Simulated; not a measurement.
Single-point calculation, with input and output: Cs$_{2}$HgPdCl$_{6}$

Cs$_{2}$HgPdCl$_{6}$ (10 atoms in the cell), computed with DFT with RPBE, PAW plane waves, no spin polarisation.

The structure is a deliberately distorted cell. Figures and captions count atoms from 1; the log counts them from 0 in places.

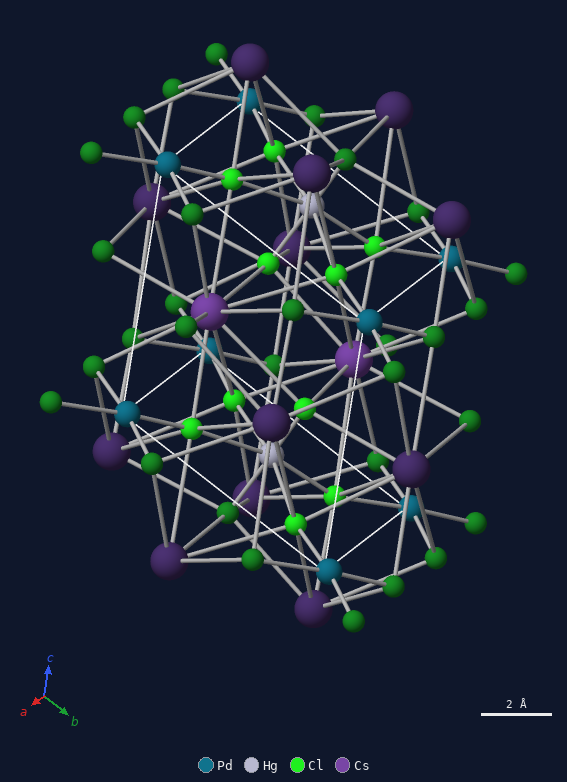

Fig. 1: The input geometry (ball-and-stick view of the reduced cell, seen slightly off an axis; neighbours outside the cell are drawn fainter).

**Input file**
```yaml
crystal:
  lattice:
    - [-0.062255, 7.270429, -0.001075]
    - [7.40813, -0.062255, 0.007054]
    - [3.667777, 3.604873, -5.374395]
  atoms:
    - { symbol: Pd, position: [0.990437, 0.974332, 0.018144] }
    - { symbol: Hg, position: [0.508566, 0.474956, 0.037247] }
    - { symbol: Cl, position: [0.306187, 0.296429, 0.387129] }
    - { symbol: Cl, position: [0.710966, 0.68957, 0.618584] }
    - { symbol: Cs, position: [0.771015, 0.263413, 0.487154] }
    - { symbol: Cs, position: [0.223859, 0.758446, 0.504905] }
    - { symbol: Cl, position: [0.24933, 0.236661, 0.976147] }
    - { symbol: Cl, position: [0.226529, 0.754864, 0.03711] }
    - { symbol: Cl, position: [0.800104, 0.770168, 0.995742] }
    - { symbol: Cl, position: [0.768098, 0.248742, 0.948602] }
kpoints:
  mp_grid: { grid: [3, 3, 4], shift: [0.5, 0.5, 0.5] }
magnetization:
  spin_polarized: false
scf:
  occupations: { method: cold, width: 0.1481 }
  lower_state_search: "off"
  max_iter: 200
hamiltonian:
  pseudopotentials: { kind: paw }
  xc: rpbe
basis:
  ecutwfc: 420
  fft_grid_basis: typed
output:
  forces: true
  stress: true
  eigenvalues: true
  populations: true
  elf: true
  write_potential: true
  volumetric_format: npy
  dos:
    e_range: [-12, 8]
    de: 0.05
    projected: { site_lists: { Cl: [Cl], Cs: [Cs], Hg: [Hg], Pd: [Pd] } }
checkpoint:
  read: saved_state
```

Hardware: 2 threads of an Arm (aarch64) CPU, shared host.

**Log**
```
Warning: checkpoint.read: basis.xc_grid differs: saved 1, current 2 (points along each axis for each point of the dense box; where the key is left out runs that use forces, runs that use the stress, dielectric runs by a finite field, finite-displacement phonons, runs of phonons.displacement_patterns under a GGA or a meta-GGA, phonons by method: dfpt, dielectric runs by the response, runs on support functions, runs on PAW files under a meta-GGA or a hybrid on one, runs at kind: all_electron or under a hybrid on a GGA, runs under a text's formulas of a gradient, and runs on PAW files that evaluate rPW86 or Becke's exchange or LYP's correlation can take a finer level, which can go by the root key accuracy; a number is taken as typed: the saved number, typed, holds this deck to the state's level, where the deck is accepted there); the SCF iterates at this deck's level from the saved density; a trajectory continued from that state goes on on another energy surface; basis.xc_grid: 1, typed and accepted, keeps it on the saved one
Engine: dft, aarch64-unknown-linux-gnu
Pseudopotentials: kind: paw
Pseudopotential: Pd, paw, valence charge 18, recommended cutoff 420 eV (normal), Pd.paw
Pseudopotential: Hg, paw, valence charge 20, recommended cutoff 420 eV (normal), Hg.paw
Pseudopotential: Cl, paw, valence charge 7, recommended cutoff 420 eV (normal), Cl.paw
Pseudopotential: Cs, paw, valence charge 9, recommended cutoff 420 eV (normal), Cs.paw
Functional definition: RPBE
  parameter kappa = 0.804
  parameter beta = 0.06672455060314922
  exchange = rpbe_x(kappa = kappa, mu = beta*pi^2/3)
  correlation = pbe_c(beta = beta)
Crystal: 10 atoms, lattice volume = 289.606 Å³
Basis set: ecut = 420 eV, 5687 PW (Γ), exchange–correlation on 100×100×100 points (8 copies of the dense FFT grid, shifted against one another)
Bands: 59, of which v1, the nominal top of the filled ones, is band 49 counted from 1 (48 counted from 0)
Symmetry: 1 space group operations
Space group: P1 (ITA 1), of the structure as read, at distance tolerance 6.6e-5 Å
k-points: 18 of 36 (time reversal used)
Non-local potential: Pd, projectors of the file, l = 0: 2, l = 1: 2, l = 2: 2, l = 3: 1
Non-local potential: Hg, projectors of the file, l = 0: 3, l = 1: 2, l = 2: 2, l = 3: 1
Non-local potential: Cl, projectors of the file, l = 0: 2, l = 1: 2, l = 2: 2
Non-local potential: Cs, projectors of the file, l = 0: 3, l = 1: 2, l = 2: 2, l = 3: 2
PAW form: soft (Blöchl's): semilocal exchange-correlation on the pseudo side does not see the compensation charge
PAW frozen core: Pd, regenerated for the run's functional, and the local potential with it (the file was generated under x = pbe(κ = 0.804, μ = 0.2195149727645171), c = pbe(β = 0.06672455060314922))
PAW frozen core: Hg, regenerated for the run's functional, and the local potential with it (the file was generated under x = pbe(κ = 0.804, μ = 0.2195149727645171), c = pbe(β = 0.06672455060314922))
PAW frozen core: Cl, regenerated for the run's functional, and the local potential with it (the file was generated under x = pbe(κ = 0.804, μ = 0.2195149727645171), c = pbe(β = 0.06672455060314922))
PAW frozen core: Cs, regenerated for the run's functional, and the local potential with it (the file was generated under x = pbe(κ = 0.804, μ = 0.2195149727645171), c = pbe(β = 0.06672455060314922))
PAW one-centre angular grid: Pd, 590 points (default); XC on 64 Gauss nodes
PAW one-centre angular grid: Hg, 590 points (default); XC on 64 Gauss nodes
PAW one-centre angular grid: Cl, 110 points (default); XC on 64 Gauss nodes
PAW one-centre angular grid: Cs, 194 points (default); XC on 64 Gauss nodes
Initial density: read from a saved state, or passed on in memory by an earlier SCF of this step, an earlier step, the calling program or the single point that the run made first
Initial wavefunctions: pseudopotential atomic-orbital guess
Functional: x = rpbe, c = pbe(β = 0.06672455060314922)
iter 1 solved again at ethr=9.82e-7 eV; its pass at ethr=3.10e-3 eV (dr2=9.63e-4 eV) is discarded
SCF iter   1: F=—  HF=-38676.805337 eV  |F-HF|=—  |Δ(HF+E_count)|=         —  Δρ=4.19e-4  dr2=6.52e-4  ethr=9.82e-7  ⟨swp⟩=3.1  Hψ=7729  notcnv=0
preconditioner: auto → Resta (q_TF=auto, 2.278 Å⁻¹)  ε∞=3.7  [insulator: Δε(μ)=1.192 eV  Ē_g=12.056 eV  σ=0.148 eV  W_gap=1.00  n_scr=58 (ndim 8)  ℏωp=19.8 eV  f_vac=0.076  D(μ)=-0.00/eV (n_scr^D=0)  ε∞_Penn≈3.7]
SCF iter   2: F=—  HF=-38676.807361 eV  |F-HF|=—  |Δ(HF+E_count)|=   2.02e-3  S|Δr|=   5.13e-9  Δρ=2.15e-4  dr2=2.01e-4  ethr=6.65e-7  ⟨swp⟩=2.0  Hψ=1320  notcnv=0
SCF iter   3: F=—  HF=-38676.808160 eV  |F-HF|=—  |Δ(HF+E_count)|=   7.99e-4  S|Δr|=   7.66e-9  Δρ=1.10e-4  dr2=5.34e-5  ethr=2.06e-7  ⟨swp⟩=2.0  Hψ=1618  notcnv=0
SCF iter   4: F=—  HF=-38676.808049 eV  |F-HF|=—  |Δ(HF+E_count)|=   1.12e-4  S|Δr|=   1.02e-9  Δρ=8.88e-5  dr2=3.17e-5  ethr=5.45e-8  ⟨swp⟩=2.4  Hψ=1898  notcnv=0
SCF iter   5: F=—  HF=-38676.808046 eV  |F-HF|=—  |Δ(HF+E_count)|=   2.22e-6  S|Δr|=   1.70e-9  Δρ=1.99e-5  dr2=1.41e-6  ethr=3.24e-8  ⟨swp⟩=2.0  Hψ=1134  notcnv=0
SCF iter   6: F=-38676.808049 eV  HF=-38676.808049 eV  |F-HF|=1.76e-7  |Δ(HF+E_count)|=   2.55e-6  S|Δr|=  3.05e-10  Δρ=4.77e-6  dr2=8.66e-8  ethr=1.02e-10  ⟨swp⟩=11.1  Hψ=8663  notcnv=0
SCF 1 converged in 6 iterations: F = -38676.808049 eV  dr2 = 8.66e-8
  greatest PAW one-centre occupation: 1.001 electrons in one spin orbital (limit 2), on the Hg atom at site 1 (counted from 0), in its partial waves of l = 1
SCF converged after 6 iterations
Stability not checked: this state was not tested for a lower state beside it, because cold or Methfessel-Paxton smearing, or corrected tetrahedra, fill the levels in a way that the test cannot read (fill_not_monotonic; see scf.lower_state_search)
Free energy (F): -38676.808049 eV
F+E_penalty+E_count: -38676.808049 eV  (lagrangian_ev)
Harris-Foulkes:  -38676.808049 eV  (|F-HF|=1.76e-7)
Internal energy: -38676.808049 eV  (E = F + TS)
E sigma→0 (E₀):  -38676.808049 eV
Fermi energy:    5.495511 eV
Step filling:    the computed levels leave a gap of 1.1948 eV = 8.1 smearing widths at the electron count; against every level under it full and every level over it empty, smearing changes F+E_penalty+E_count by +7.32e-9 meV and its σ→0 estimate by -3.45e-7 meV
--- Per-component energies (eV) ---
  E_band       = -1108.307629
  E_kinetic    = 2387.344616
  E_local      = -10217.655658  (includes V_loc(G=0)·N_el)
  E_nonlocal   = 517.566814
  E_hartree    = 4230.477742
  E_xc         = -1390.520607
  E_vxc        = -1467.345399  (∫ρ·V_xc dr)
  E_paw        = -27844.905318  (= ΣΔE_a)
  E_vpaw       = -789.163723  (= ΣTr[D̂ρ^β])
  E_aug_tail   = 0.001688  (compensation charges beyond the density's cutoff)
  E_ewald      = -6358.594135
  E_core_change = -0.523191  (= ΣΔE_core)
  E_smearing   = 0.000000  (= −TS)
  E_closure    = 0.000000  (closes the sum)
  E_count      = -0.000000  (occupations off the electron count; not in F)
  Σ components = -38676.808049   (vs F -38676.808049, Δ=0.00e0)
--- Forces (eV/Å), atoms counted from 1 ---
  atom   1  Pd     2.36200430     1.72349148     0.43678451
  atom   2  Hg     0.55487754     0.73808941    13.04721253
  atom   3  Cl    -0.07839094    -1.27176519   -15.26810977
  atom   4  Cl     0.40581915    -0.33430868     2.08763140
  atom   5  Cs    -0.20054281    -0.19917283    -0.01313224
  atom   6  Cs    -0.09684532     0.42444105     0.03564949
  atom   7  Cl    -0.76202126    -1.06458268    -0.12253888
  atom   8  Cl     0.58767277    -0.78931239     0.16644646
  atom   9  Cl    -0.97117455    -1.04878430    -0.05207054
  atom  10  Cl    -1.80143099     1.82190571    -0.31785033
  max |Σ_I F_I| component: 3.21e-5 eV/Å
--- Stress (GPa, compression-positive) ---
        5.624389       1.502940      -0.248197
        1.502940       5.338383       1.594589
       -0.248196       1.594589      21.053421
  P = ⅓ Tr σ = 10.6721 GPa (106.721 kbar)
--- Band table (eV; the first three rows and the last of 18) ---
  k-point 0: bands = ["-109.8826", "-78.4728", "-58.8759", "-58.2369", "-58.2252", "-44.6379", "-44.4299", "-43.6011", "-15.2319", "-15.2007", "-11.9275", "-9.9129", "-9.7424", "-9.2575", "-9.1782", "-8.8290", "-3.5439", "-3.1042", "-3.0742", "-2.2248", "-2.1657", "-2.1470", "-2.1028", "-2.0906", "-2.0557", "-1.7995", "-1.5284", "-0.7561", "0.2701", "1.0024", "1.0683", "1.4288", "1.6691", "1.9109", "2.1966", "2.3745", "2.6653", "2.7744", "2.9509", "3.0561", "3.2768", "3.3952", "3.4411", "3.5396", "3.7255", "4.3363", "4.3591", "4.5785", "4.8013", "6.2255", "8.8436", "10.2561", "10.5107", "10.6391", "10.7408", "10.8257", "11.0629", "11.7474", "11.8266"]
  k-point 1: bands = ["-109.8826", "-78.4728", "-58.8759", "-58.2369", "-58.2252", "-44.6379", "-44.4299", "-43.6011", "-15.2307", "-15.2013", "-11.9266", "-9.8949", "-9.7714", "-9.2584", "-9.1786", "-8.8299", "-3.5521", "-3.1020", "-3.0613", "-2.1881", "-2.1529", "-2.1183", "-2.0839", "-2.0662", "-2.0489", "-1.7957", "-1.5364", "-0.7157", "0.2780", "0.9687", "1.0724", "1.3860", "1.6666", "1.8850", "2.2117", "2.4106", "2.5918", "2.6872", "2.8936", "3.0084", "3.2072", "3.3183", "3.3657", "3.5848", "3.7222", "4.3065", "4.3810", "4.5808", "4.7207", "6.2311", "9.0481", "10.4309", "10.7086", "10.8443", "11.0153", "11.1786", "11.4694", "11.7558", "12.0184"]
  k-point 2: bands = ["-109.8826", "-78.4728", "-58.8759", "-58.2369", "-58.2252", "-44.6379", "-44.4299", "-43.6011", "-15.2290", "-15.2015", "-11.9266", "-9.8970", "-9.7746", "-9.2708", "-9.1774", "-8.8328", "-3.5735", "-3.0830", "-3.0442", "-2.1673", "-2.1349", "-2.0699", "-2.0560", "-2.0308", "-2.0074", "-1.7980", "-1.5633", "-0.6224", "0.2954", "0.9258", "1.1566", "1.3677", "1.6558", "1.8187", "2.1950", "2.3866", "2.5143", "2.6194", "2.7887", "2.9465", "3.1049", "3.2339", "3.3356", "3.4966", "3.7236", "4.2627", "4.3307", "4.4131", "4.6256", "6.2596", "10.0522", "10.6799", "11.2519", "11.3509", "11.4064", "11.8087", "11.9868", "12.0114", "12.1154"]
  k-point 17: bands = ["-109.8826", "-78.4728", "-58.8759", "-58.2369", "-58.2252", "-44.6379", "-44.4299", "-43.6011", "-15.2282", "-15.2016", "-11.9313", "-9.8748", "-9.7853", "-9.2587", "-9.1852", "-8.8487", "-3.5881", "-3.0535", "-3.0336", "-2.1503", "-2.1197", "-2.0768", "-2.0604", "-2.0381", "-2.0303", "-1.8708", "-1.5440", "-0.7319", "0.8710", "1.0423", "1.1165", "1.3605", "1.5486", "1.8190", "1.9675", "2.2627", "2.4689", "2.7157", "2.8327", "2.9552", "2.9920", "3.2160", "3.2939", "3.3420", "3.4308", "4.3461", "4.4538", "4.5367", "4.6375", "6.3283", "9.9132", "10.8881", "11.1874", "11.4760", "11.5798", "11.6653", "11.9099", "11.9373", "12.2468"]
--- Löwdin populations: 10 sites ---
  site symbol       q [e]
     0     Pd     16.9959
     1     Hg     18.6984
     2     Cl      7.4136
     3     Cl      7.5157
     4     Cs      8.2536
     5     Cs      8.2542
     6     Cl      7.6144
     7     Cl      7.5471
     8     Cl      7.5153
     9     Cl      7.6100
  spilling = 0.005937 (of n_electrons = 98.000000)
```

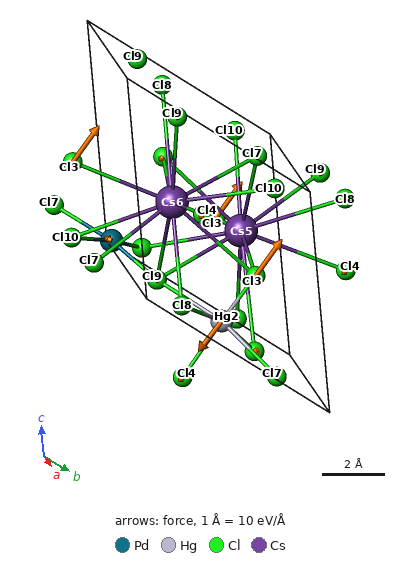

Fig. 2: Forces on the atoms as orange arrows (ball-and-stick view of the reduced cell, seen slightly off an axis; bonded neighbours outside the cell are drawn too; atoms are numbered from 1 in the order of the input); the smallest are left out. The largest act on Cl3 (15.32 eV/Å); Hg2 (13.08 eV/Å). The geometry is not a stationary point of this energy.

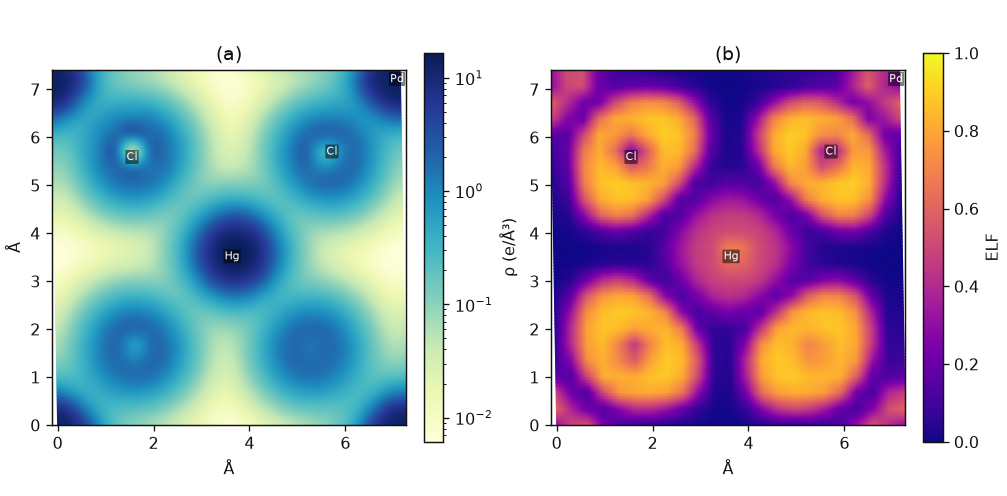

Fig. 3: (a) valence pseudo-density; (b) electron localisation function on the plane of lattice vectors 1 and 2 of the input at fractional height 0.018 along vector 3, interpolated from points about 0.3 Å apart. The plane passes within 0.2 Å of Pd, Hg and Cl sites. The density in this plane falls to 0.0064 e/Å³ at its lowest. The fields are smooth PAW fields, not the true ones close to the nuclei.

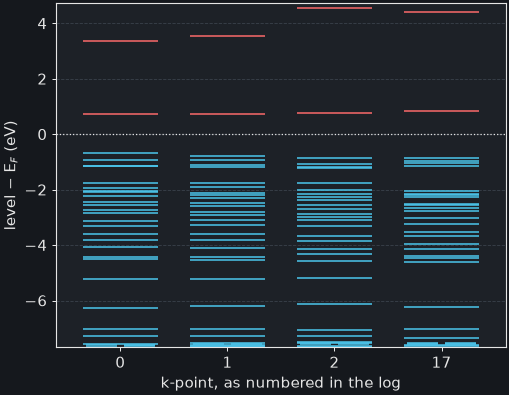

Fig. 4: Kohn–Sham levels near the Fermi level (dotted) at the few k-points that the log prints; levels within 0.02 eV of each other stand side by side. Among these points the highest filled and lowest empty levels are 1.42 eV apart; the gap on the full mesh, 1.19 eV, has an edge at a point that isn't printed.

**Results in brief**

```json
{"quantity": "outcome", "value": "converged"}
{"quantity": "space group (tolerance 0.01 Å)", "value": "P1 (1)"}
{"quantity": "electrons treated", "value": "98"}
{"quantity": "free energy", "value": "−38676.8080 eV"}
{"quantity": "Fermi energy", "value": "5.496 eV"}
{"quantity": "gap on the k-point mesh", "value": "1.19 eV"}
{"quantity": "pressure", "value": "10.67 GPa"}
{"quantity": "largest force (length of the vector)", "value": "15.321 eV/Å"}
{"quantity": "wall time", "value": "44 s (CPU time 88 s)"}
{"quantity": "peak memory", "value": "0.7 GiB"}
```

**Notes**

Spin–orbit coupling is left out, which matters for Hg.
